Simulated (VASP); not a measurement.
# The low-index faces of Sc, part 3 of 5

Which face of Sc is cheapest, and which holds its electrons hardest?

VASP 6.6.1; PBE; plane waves and PAW (Sc_sv).

So far. Step 3 (The bulk reference, job self-consistent run, k-mesh …): The run ends at a pressure of -0.42 GPa. Step 4 (Relaxing the slab, 8 atoms, face Sc(0001)): The run ended after 7 ionic steps, 0.011 eV below its first step, once the forces on the free atoms met EDIFFG = -0.03.

## 5. Vacuum level and density of states, 8 atoms, face Sc(0001)

A static run writes the electrostatic potential without exchange and correlation (LVHAR), which is flat in the vacuum and gives the level to count from. The dipole correction cancels the field that unlike faces would set up across the vacuum.

The input, INCAR:

```
SYSTEM = Sc
PREC = Normal
ENCUT = 320
EDIFF = 1E-06
NELM = 120
ISMEAR = 1
SIGMA = 0.15
LREAL = .FALSE.
ALGO = Fast
GGA = PE
NBANDS = 54
LASPH = .TRUE.
LORBIT = 11
LWAVE = .FALSE.
LCHARG = .TRUE.
KPAR = 4
IDIPOL = 3
LDIPOL = .TRUE.
DIPOL = 0.5 0.5 0.5
LVHAR = .TRUE.
LVACPOTAV = .TRUE.
NEDOS = 1500
```

The input, POSCAR:

```
Sc
1.0
    3.3202087953      0.0000000000      0.0000000000
    1.6601043976      2.8753851626      0.0000000000
    0.0000000000      0.0000000000     33.0559992011
Sc
8
Direct
    0.6666666700      0.6666666700      0.2278023061
    0.0000000000      0.0000000000      0.3039143997
    0.6666666700      0.6666666700      0.3829544583
    0.0000000000      0.0000000000      0.4611031756
    0.6666666700      0.6666666700      0.5388968244
    0.0000000000      0.0000000000      0.6170455417
    0.6666666700      0.6666666700      0.6960856003
    0.0000000000      0.0000000000      0.7721976939
```

The input, KPOINTS:

```
Automatic mesh
0
Gamma
12 12 1
0 0 0
```

PAW data sets: Sc_sv (PBE family, release 64).

The run is started by

```
> mpirun -np 4 vasp_std
```

The log of the run:

```text
[... set-up lines as in an earlier step ...]
 entering main loop
       N       E                     dE             d eps       ncg     rms          rms(c)
DAV:   1     0.155858673733E+04    0.15586E+04   -0.34164E+04  2588   0.110E+03
DAV:   2     0.715028253325E+02   -0.14871E+04   -0.14711E+04  2788   0.691E+02
DAV:   3    -0.491160771072E+02   -0.12062E+03   -0.11636E+03  3422   0.258E+02
DAV:   4    -0.561069983515E+02   -0.69909E+01   -0.67414E+01  3416   0.528E+01
DAV:   5    -0.564545533139E+02   -0.34755E+00   -0.34094E+00  3376   0.112E+01    0.158E+01
RMM:   6    -0.941882057414E+02   -0.37734E+02   -0.10370E+02  2925   0.443E+01    0.153E+01
RMM:   7    -0.544049077735E+02    0.39783E+02   -0.88390E+00  2329   0.298E+01    0.107E+01
RMM:   8    -0.504072795679E+02    0.39976E+01   -0.90496E+00  2702   0.150E+01    0.686E+00
RMM:   9    -0.510497068031E+02   -0.64243E+00   -0.49997E+00  2706   0.102E+01    0.680E+00
RMM:  10    -0.513915386303E+02   -0.34183E+00   -0.68738E+00  2942   0.108E+01    0.777E+00
RMM:  11    -0.485092499778E+02    0.28823E+01   -0.67963E-01  2810   0.429E+00    0.180E+00
RMM:  12    -0.485585918315E+02   -0.49342E-01   -0.48274E-01  3121   0.214E+00    0.191E+00
RMM:  13    -0.484708216503E+02    0.87770E-01   -0.19524E-01  3053   0.171E+00    0.516E-01
RMM:  14    -0.485219461495E+02   -0.51124E-01   -0.16732E-01  3460   0.104E+00    0.117E+00
RMM:  15    -0.484872940053E+02    0.34652E-01   -0.40794E-02  3185   0.530E-01    0.696E-01
RMM:  16    -0.484746326549E+02    0.12661E-01   -0.40147E-02  2989   0.563E-01    0.358E-01
RMM:  17    -0.484734325784E+02    0.12001E-02   -0.21089E-02  3244   0.286E-01    0.140E-01
RMM:  18    -0.484782575362E+02   -0.48250E-02   -0.14462E-02  3215   0.219E-01    0.374E-01
RMM:  19    -0.484750630443E+02    0.31945E-02   -0.45545E-03  2977   0.173E-01    0.647E-02
RMM:  20    -0.484752223108E+02   -0.15927E-03   -0.34722E-03  3076   0.889E-02    0.496E-02
RMM:  21    -0.484751584240E+02    0.63887E-04   -0.20138E-03  3024   0.766E-02    0.707E-02
RMM:  22    -0.484752432479E+02   -0.84824E-04   -0.15601E-03  2499   0.572E-02    0.414E-02
RMM:  23    -0.484753695505E+02   -0.12630E-03   -0.95550E-04  2820   0.520E-02    0.466E-02
RMM:  24    -0.484754051908E+02   -0.35640E-04   -0.66202E-04  2379   0.327E-02    0.103E-02
RMM:  25    -0.484754773948E+02   -0.72204E-04   -0.39551E-04  2335   0.218E-02    0.916E-03
RMM:  26    -0.484755488818E+02   -0.71487E-04   -0.34401E-04  2271   0.167E-02    0.715E-03
RMM:  27    -0.484756146212E+02   -0.65739E-04   -0.20202E-04  2154   0.131E-02    0.667E-03
RMM:  28    -0.484756484130E+02   -0.33792E-04   -0.19502E-04  2003   0.105E-02    0.231E-03
RMM:  29    -0.484756663760E+02   -0.17963E-04   -0.12075E-04  1873   0.829E-03    0.147E-03
RMM:  30    -0.484756836664E+02   -0.17290E-04   -0.11602E-04  1817   0.719E-03    0.177E-03
RMM:  31    -0.484756937941E+02   -0.10128E-04   -0.78738E-05  1761   0.634E-03    0.768E-04
RMM:  32    -0.484757017513E+02   -0.79572E-05   -0.74140E-05  1695   0.525E-03    0.461E-04
RMM:  33    -0.484757071090E+02   -0.53577E-05   -0.53232E-05  1590   0.486E-03    0.504E-04
RMM:  34    -0.484757120677E+02   -0.49587E-05   -0.50035E-05  1332   0.385E-03    0.812E-04
RMM:  35    -0.484757157390E+02   -0.36713E-05   -0.37303E-05  1221   0.365E-03    0.103E-03
RMM:  36    -0.484757191539E+02   -0.34148E-05   -0.34668E-05  1086   0.314E-03    0.109E-03
RMM:  37    -0.484757217755E+02   -0.26216E-05   -0.26668E-05  1071   0.309E-03    0.133E-03
RMM:  38    -0.484757242147E+02   -0.24392E-05   -0.24428E-05  1057   0.267E-03    0.142E-03
RMM:  39    -0.484757261201E+02   -0.19054E-05   -0.19241E-05  1103   0.273E-03    0.196E-03
RMM:  40    -0.484757278457E+02   -0.17256E-05   -0.17303E-05  1061   0.240E-03    0.230E-03
RMM:  41    -0.484757291899E+02   -0.13442E-05   -0.13790E-05   957   0.239E-03    0.252E-03
RMM:  42    -0.484757303571E+02   -0.11672E-05   -0.12111E-05   928   0.211E-03    0.251E-03
RMM:  43    -0.484757313058E+02   -0.94874E-06   -0.97515E-06   910   0.207E-03
 -----------------------------------------------------------------------------
|                                                                             |
|           W    W    AA    RRRRR   N    N  II  N    N   GGGG   !!!           |
|           W    W   A  A   R    R  NN   N  II  NN   N  G    G  !!!           |
|           W    W  A    A  R    R  N N  N  II  N N  N  G       !!!           |
|           W WW W  AAAAAA  RRRRR   N  N N  II  N  N N  G  GGG   !            |
|           WW  WW  A    A  R   R   N   NN  II  N   NN  G    G                |
|           W    W  A    A  R    R  N    N  II  N    N   GGGG   !!!           |
|                                                                             |
|     Did not find any points to average over, which means that no vacuum     |
|     field-free region was found. Please increase the size of  your cell     |
|     in the dimension of the dipole correction to obtain accurate            |
|     workfunction values.                                                    |
|                                                                             |
 -----------------------------------------------------------------------------

   1 F= -.48475731E+02 E0= -.48469125E+02  d E =-.198186E-01
```

Elapsed: 55 s, on 4 MPI ranks of AMD EPYC 9R45, shared host; peak memory 0.95 GiB.

OUTCAR, selected parts (step 5):

```text
   NELECT =      88.0000    total number of electrons

 dipolmoment           0.000000      0.000000      0.000015 electrons x Angstroem

 E-fermi :   1.1244

 k-point     1 :       0.0000    0.0000    0.0000
  band No.  band energies     occupation
    ...
     36      -2.7956      2.00000
     37      -2.1882      2.00000
     38      -1.5396      2.00000
     39      -0.9802      2.00000
     40      -0.6225      2.00000
     41       1.1733      0.47957
     42       1.1753      0.46074
     43       1.7166     -0.00000
     44       1.7174     -0.00000
     45       1.9092     -0.00000
    ...

  Total       -1.3981665     -1.3981665     -0.8891071      0.0000000      0.0000000      0.0000000
  in kB       -7.0983558     -7.0983558     -4.5139104      0.0000000      0.0000000      0.0000000
  external PRESSURE =      -6.2368740 kB  Pullay stress =       0.0000000 kB

 POSITION                                       TOTAL-FORCE (eV/Angst)
 -----------------------------------------------------------------------------------
      3.32021      1.91692      7.53023         0.000000     -0.000000      0.024065
      0.00000      0.00000     10.04619         0.000000      0.000000      0.008369
      3.32021      1.91692     12.65894        -0.000000      0.000000     -0.030393
      0.00000      0.00000     15.24223        -0.000000     -0.000000     -0.005485
      3.32021      1.91692     17.81377         0.000000      0.000000      0.005485
      0.00000      0.00000     20.39706         0.000000     -0.000000      0.030393
      3.32021      1.91692     23.00981        -0.000000     -0.000000     -0.008369
      0.00000      0.00000     25.52577        -0.000000      0.000000     -0.024065
 -----------------------------------------------------------------------------------
    total drift:                               -0.000073     -0.000042      0.001017

  FREE ENERGIE OF THE ION-ELECTRON SYSTEM (eV)
  ---------------------------------------------------
  free  energy   TOTEN  =       -48.4757313058 eV

  energy  without entropy=      -48.4559127074  energy(sigma->0) =      -48.46912511

 vacuum level on the upper side and lower side of the slab         4.573         4.573

[... 8 parts as in an earlier step ...]

[... 9 further parts left out ...]
```

This step gave:

* electronic cycles: 43
* dipole moment: 0, 0, 1.50e-5 e·Å
* vacuum levels: 4.573, 4.573 eV
* work functions of the upper and lower face: 3.449, 3.449 eV

The planar average of the electrostatic potential oscillates, so the rows of the table below give means over windows of 2.53 Å about each position, cut where the curve ends. Its maxima inside the range that stand out by 2 % of the span (Å: eV): 8.8: 0.466, 11.3: 0.691, 14.0: 0.567, 16.5: 0.538, 19.1: 0.567, 21.7: 0.691, 24.2: 0.466. Its minima: 7.5: -8.31, 10.0: -7.79, 12.7: -7.99, 15.2: -7.94, 17.9: -7.94, 20.4: -7.99, 23.0: -7.79, 25.6: -8.31.

Zero at the Fermi level. Planar average of the electrostatic potential against height; means over each step:

| height (Å) | planar average of the electrostatic potential (eV) |
| --- | --- |
| 1.26 | 3.45 |
| 3.79 | 3.40 |
| 6.33 | -1.30 |
| 8.86 | -3.77 |
| 11.39 | -3.45 |
| 13.92 | -3.59 |
| 16.45 | -3.64 |
| 18.98 | -3.60 |
| 21.51 | -3.48 |
| 24.04 | -3.75 |
| 26.57 | -2.02 |
| 29.10 | 3.38 |
| 31.63 | 3.45 |

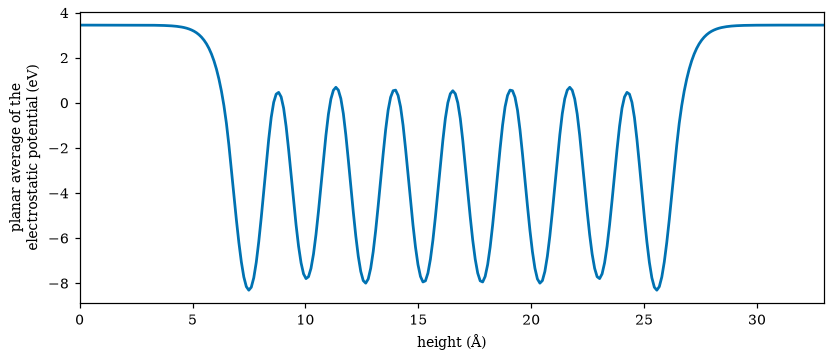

Planar average of the electrostatic potential, plotted against height.

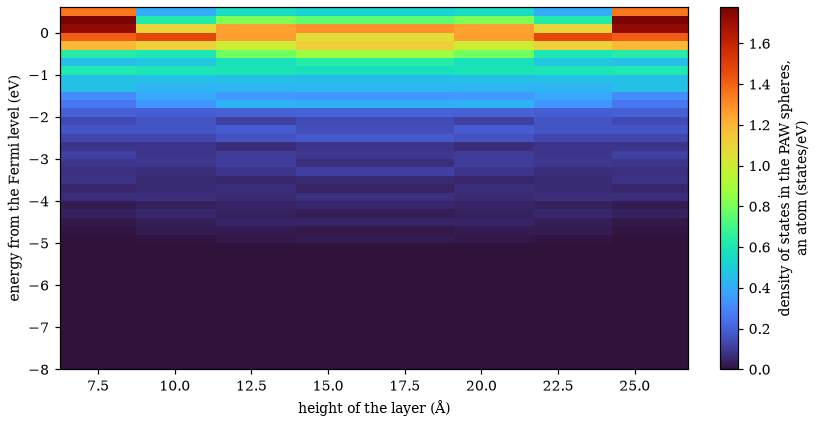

Density of states in the PAW spheres, an atom over height of the layer and energy from the Fermi level.

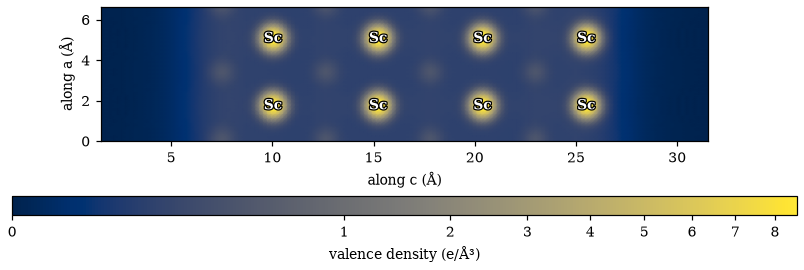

Valence density in the ca plane at fractional y = 0.000, with atoms of Sc within 0.2 Å of it. It is the smooth field of the valence electrons, not physical close to the nuclei. The map starts off the cell's origin, so that atoms lie inside it. The colour scale is stretched toward low values. The far vacuum is left out of the map.

The map of layer states is cut here 0.5 eV above the Fermi level, so it leaves out the states above that.

The vacuum level lies 3.45 eV above the Fermi level at the upper face; both faces agree, as the slab has next to no dipole.

The program found no field-free point at its default tolerance, but its printed level agrees with the flat part of the planar average.

On this mesh the fine structure of the density of states is sampling noise, and high empty states may be cut by the number of bands.

(Part 3 of 5 ends here.)

[Lines on the potential files, build, host, timing and source positions are cut from VASP's logs without a mark.]

[Logs are printed without paths, hosts, clocks, repeated set-up lines and the standing remarks that a program may print on its own settings, such as how far it seeks lower states.]

[Hosts, paths, dates, database ids (printed as entryN), source tags and the programs' standing remarks are cut or masked in the printed files.]

[Runs that stopped without an error message from VASP are left out.]

[In band tables of VASP the shares of atoms and orbitals are scaled to a sum of 1 inside the atoms' spheres.]
